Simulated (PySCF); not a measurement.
## NMR shielding calculation of CH5BrGe

System: CH5BrGe (Methylgermylbromide), SMILES [CH3][GeH2][Br].
Method: GIAO WP04/pcSseg-2 NMR shielding, non-relativistic, IEF-PCM chloroform (PySCF 2.14.0).

The geometry comes from this level: PBE0-D3(BJ)/def2-TZVP. Figures and captions count atoms from 1; the log counts them from 0 in places.

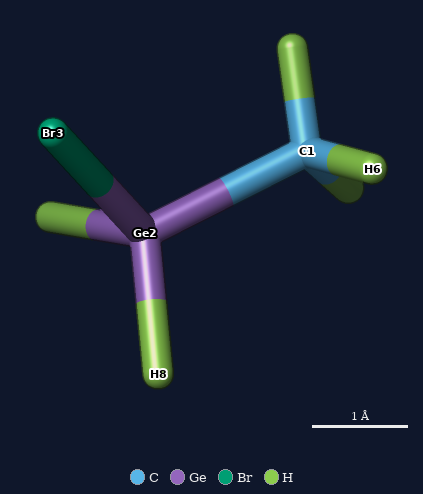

Figure 1. The structure (stick view, seen at a tilt; atoms are numbered from 1 in the order of the input). Sticks mark near contacts. Bond lengths as drawn: Br–Ge 2.32 Å, C–Ge 1.94 Å, C–H 1.09 Å and Ge–H 1.54 Å.

**The input**
```
{"job": {"kind": "nmr", "xc": "WP04", "basis": "pcSseg-2", "pop": false, "solvent": "chloroform"}, "charge": 0, "multiplicity": 1}
C     -1.051733     0.180588    -0.018687
Ge     0.816518    -0.342977    -0.065973
Br     2.074004     1.478791     0.627177
H     -1.294113     0.570305     0.970120
H     -1.686861    -0.682311    -0.227243
H     -1.243045     0.955585    -0.760380
H      1.131937    -1.483174     0.913441
H      1.310692    -0.683622    -1.479214
```

The first line tells a small driver script what to run in PySCF; the rest is the geometry in Å.

Run as:
```bash
OMP_NUM_THREADS=1 python <driver script> task.json out
```

**The program's output**
```
coarse grid: 32288 points
cycle   1  E = -4717.4778380272  dE = -1.863e+00  |g| = 7.979e-01  |ddm| = 1.954e+00
cycle   2  E = -4717.4255558752  dE =  5.228e-02  |g| = 7.531e-01  |ddm| = 8.848e-01
cycle   3  E = -4717.5435442246  dE = -1.180e-01  |g| = 2.357e-01  |ddm| = 5.959e-01
cycle   4  E = -4717.5507813676  dE = -7.237e-03  |g| = 5.153e-02  |ddm| = 9.324e-02
cycle   5  E = -4717.5512063875  dE = -4.250e-04  |g| = 1.037e-02  |ddm| = 3.247e-02
cycle   6  E = -4717.5512122263  dE = -5.839e-06  |g| = 1.761e-03  |ddm| = 4.333e-03
final grid: 64184 points
cycle   7  E = -4717.5512319635  dE =  9.894e-08  |g| = 2.284e-03  |ddm| = 3.236e-03
cycle   8  E = -4717.5512312553  dE =  7.082e-07  |g| = 3.492e-03  |ddm| = 3.042e-03
cycle   9  E = -4717.5512327066  dE = -1.451e-06  |g| = 2.269e-04  |ddm| = 1.611e-03
cycle  10  E = -4717.5512327125  dE = -5.934e-09  |g| = 1.329e-05  |ddm| = 1.432e-04
cycle  11  E = -4717.5512327126  dE = -3.547e-11  |g| = 4.662e-06  |ddm| = 1.100e-05
```

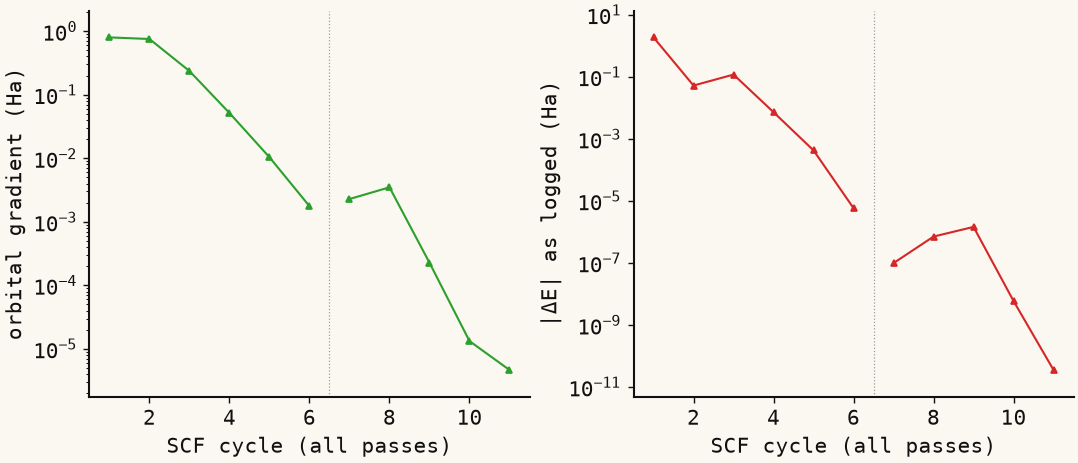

Figure 2. Convergence of the self-consistent field: orbital gradient and size of the energy change against the SCF cycle. The dotted line marks the change from a coarse to the final integration grid. The first 6 cycles use a coarse grid, the final grid takes over at cycle 7, and the field converges after 11 cycles in all.

```
converged SCF energy = -4717.5512327126

GIAO shielding tensors (ppm)
atom      isotropic    diamagn.    paramagn.     s11        s22        s33       span
  0 C      168.676     242.060     -73.383    154.709    168.007    183.313     28.605
  1 Ge    1300.894    2760.158   -1459.264   1153.574   1325.967   1423.141    269.567
  2 Br    2698.777    3132.632    -433.855   2521.513   2620.577   2954.241    432.728
  3 H       30.978      29.648       1.330     26.231     29.483     37.219     10.988
  4 H       31.127      29.378       1.749     26.239     27.537     39.605     13.366
  5 H       30.895      29.593       1.302     26.362     28.887     37.434     11.072
  6 H       26.818      28.570      -1.752     19.799     22.690     37.966     18.168
  7 H       26.802      28.546      -1.744     19.816     22.644     37.946     18.129
```

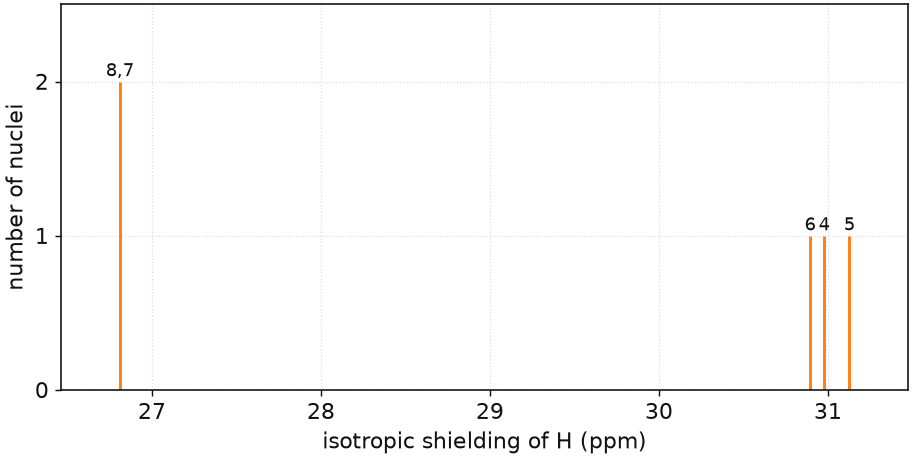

Figure 3. Isotropic shieldings of the hydrogen nuclei in this fixed geometry, labelled by atom number; shielding grows to the right, so chemical shift grows to the left. The least shielded is H8 (26.8 ppm), the most shielded H5 (31.1 ppm).

**Results in brief**

| quantity | value |
| --- | --- |
| outcome | converged |
| total energy | −4717.551233 hartree |
| HOMO | −9.12 eV |
| LUMO | −2.18 eV |
| dipole moment | 3.05 D |
| isotropic shielding, C | 168.7 ppm |
| isotropic shielding, Ge | 1300.9 ppm |
| isotropic shielding, Br | 2698.8 ppm |
| isotropic shielding, H | 26.8 to 31.1 ppm |
| hardware | 1 CPU thread, shared host |
| wall time | 39 s |
| peak memory | 0.98 GiB |

Spin–orbit coupling is left out, which matters for the heavy atoms.

Hardware used: one thread of Arm Neoverse N1. The machine was shared with other jobs.
